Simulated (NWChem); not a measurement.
# MP2/6-31G(d) (spherical functions) run of C3H4F2 (SMILES C/C(F)=C\F)

Aim: the vertical ionisation energy of C3H4F2 at MP2/6-31G* (spherical functions), from 2 runs. 

Program for the calculation: NWChem 7.3.0.

1 further run of the same task is left out (set aside as unsound or not needed). Runs told in other sessions of the task aren't counted.

## (1) The molecule

The species is C3H4F2 (9 atoms), meant as a singlet with charge 0. SMILES: `C/C(F)=C\F`. The coordinates come from a PBE0-D4/def2-TZVP relaxation.

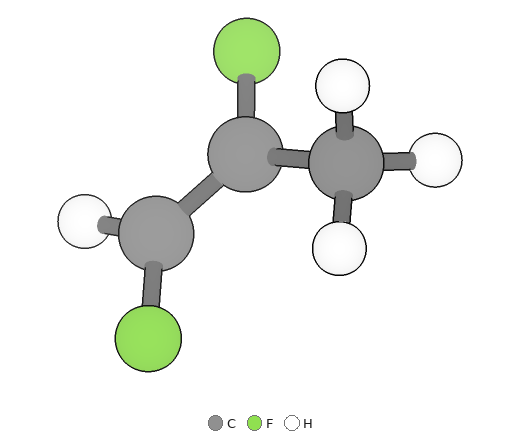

Viewed from a chosen angle; carbon grey, fluorine green, hydrogen white.

## (2) Energy and gradient at MP2/6-31G(d) (spherical functions)

c3h4f2.nw reads:

```
start c3h4f2
memory total 2200 mb
charge 0

geometry units au noautosym nocenter noautoz
   C     -0.15798110    -1.71133598    -1.33622534
   C      0.87607703     0.36622892     0.20957063
   F      3.40887696     0.57939003     0.12698960
   C     -0.36055974     2.00651120     1.63404618
   F     -2.88353309     1.92411914     1.81942831
   H     -2.20890087    -1.76519317    -1.17786629
   H      0.61283818    -3.52377230    -0.71204880
   H      0.35715824    -1.45527809    -3.32081572
   H      0.52326516     3.49202491     2.72479610
end

basis spherical bse
   * library 6-31G*
end

scf
   thresh 1e-08
   maxiter 80
end

mp2
   freeze core 5
   tight
end

task mp2 gradient
```

Command:

```
nwchem c3h4f2.nw > c3h4f2.out
```

The log of the run:

```text
[...]
  functions       =    78
[...]
  wavefunction    = RHF
[...]
         Total SCF energy =   -314.764852998849
      One-electron energy =   -777.834000875450
      Two-electron energy =    290.093968960009
 Nuclear repulsion energy =    172.975178916593
        Time for solution =     22.8s
[...]
          Total MP2 energy          -315.478196395156
[...]
                         mp2 ENERGY GRADIENTS
    atom               coordinates                        gradient
                 x          y          z           x          y          z
   1 C      -0.157981  -1.711336  -1.336225    0.002407   0.004098   0.003084
   2 C       0.876077   0.366229   0.209571    0.004580   0.006509   0.004719
   3 F       3.408877   0.579390   0.126990   -0.016851  -0.001338   0.000608
   4 C      -0.360560   2.006511   1.634046   -0.007683  -0.010025  -0.007186
   5 F      -2.883533   1.924119   1.819428    0.017380   0.000936  -0.000984
   6 H      -2.208901  -1.765193  -1.177866    0.001446   0.000005  -0.000142
   7 H       0.612838  -3.523772  -0.712049   -0.000255   0.000459  -0.000241
   8 H       0.357158  -1.455278  -3.320816   -0.000158  -0.000147   0.000455
   9 H       0.523265   3.492025   2.724796   -0.000867  -0.000498  -0.000312
[...]
```

Run time: 58 s. Hardware: 1 thread of Intel Xeon Platinum 8259CL at 2.50GHz (Skylake/Cascade Lake), shared host; peak memory 0.24 GiB.

## (3) The doublet cation: the energy at UMP2/6-31G(d) (spherical functions)

c3h4f2.xyz reads:

```xyz
9
C3H4F2 mp2
C     -0.083600    -0.905600    -0.707100
C      0.463600     0.193800     0.110900
F      1.803900     0.306600     0.067200
C     -0.190800     1.061800     0.864700
F     -1.525900     1.018200     0.962800
H     -1.168900    -0.934100    -0.623300
H      0.324300    -1.864700    -0.376800
H      0.189000    -0.770100    -1.757300
H      0.276900     1.847900     1.441900
```

run.py reads:

```python
from ase.io import read
from ase.calculators.nwchem import NWChem

system = read('c3h4f2.xyz')

calc = NWChem(
    label='c3h4f2',
    theory='mp2',
    memory='2200 mb',
    basis='6-31G*',
    basispar='spherical bse',
    charge=1,
    scf={'nopen': '1', 'uhf': None, 'thresh': '1e-08', 'maxiter': '80'},
    mp2={'freeze': 'core 5', 'tight': None},
    task='energy',
)
system.calc = calc

print(f"energy = {system.get_potential_energy():.6f} eV")
```

Command:

```
export ASE_NWCHEM_COMMAND="nwchem PREFIX.nwi > PREFIX.nwo"
python run.py
```

The log of the run:

```text
energy = -8575.207190 eV
```

The calculator wrote c3h4f2.nwi:

```
title "c3h4f2"

permanent_dir c3h4f2

scratch_dir c3h4f2

start c3h4f2

geometry units angstrom nocenter noautosym noautoz
  C  -8.3599999999999994e-02 -9.0559999999999996e-01 -7.0709999999999995e-01
  C  4.6360000000000001e-01 1.9380000000000000e-01 1.1090000000000000e-01
  F  1.8039000000000001e+00 3.0659999999999998e-01 6.7199999999999996e-02
  C  -1.9080000000000000e-01 1.0618000000000001e+00 8.6470000000000002e-01
  F  -1.5259000000000000e+00 1.0182000000000000e+00 9.6279999999999999e-01
  H  -1.1689000000000001e+00 -9.3410000000000004e-01 -6.2329999999999997e-01
  H  3.2429999999999998e-01 -1.8647000000000000e+00 -3.7680000000000002e-01
  H  1.8900000000000000e-01 -7.7010000000000001e-01 -1.7573000000000001e+00
  H  2.7689999999999998e-01 1.8479000000000001e+00 1.4419000000000000e+00
end

charge 1

memory 2200 mb

basis spherical bse noprint
   * library 6-31G*
end

scf
  nopen 1
  uhf
  thresh 1e-08
  maxiter 80
end
mp2
  freeze core 5
  tight
end

task mp2 energy
```

c3h4f2.nwo (excerpt; [...] marks lines left out):

```text
[...]
      One electron energy =   -766.741128160162
[... 1 line left out ...]
 Nuclear repulsion energy =    172.975191372188
[... 42 lines left out ...]
          Final beta eigenvalues
[... 233 lines left out ...]
                     UHF Final Beta Molecular Orbital Analysis
[...]
          Total MP2 energy          -315.133054327534
[...]
```

It took 40 s on 1 thread of Intel Xeon Platinum 8259CL at 2.50GHz (Skylake/Cascade Lake), shared host; peak memory 0.2 GiB.

## (4) What came out

Level: MP2/6-31G* (spherical functions), 5 core orbitals frozen.

| quantity | value |
| --- | --- |
| singlet C3H4F2: total energy | -315.47820 Eh |
| singlet C3H4F2: dipole moment (of the density that the program reports) | 0.55 D |
| singlet C3H4F2: HOMO energy (Hartree–Fock orbitals) | -9.87 eV |
| singlet C3H4F2: LUMO energy (Hartree–Fock orbitals) | 5.15 eV |
| singlet C3H4F2: HOMO–LUMO gap (Hartree–Fock orbitals) | 15.02 eV |
| singlet C3H4F2: correlation energy (5 core orbitals frozen) | -713.3 mEh |
| singlet C3H4F2: largest force on an atom | 0.896 eV/Å |
| doublet cation: total energy | -315.13305 Eh |
| doublet cation: HOMO energy (Hartree–Fock orbitals) (highest over α and β) | -19.15 eV |
| doublet cation: LUMO energy (Hartree–Fock orbitals) (lowest over α and β) | -7.42 eV |
| doublet cation: correlation energy (5 core orbitals frozen) | -685.4 mEh |
| doublet cation: ⟨S²⟩ of the reference determinant | 0.755 |
| vertical ionisation energy (to the doublet cation) | 9.392 eV |

In words: Removing an electron at fixed nuclei costs 9.39 eV (906 kJ/mol). The largest force (singlet C3H4F2) is 0.90 eV/Å: the shape isn't a stationary point for this species at this level. Mulliken charges (doublet cation) of the mean-field density run from -0.64 on C1 to +0.64 on C2; they depend strongly on the basis.
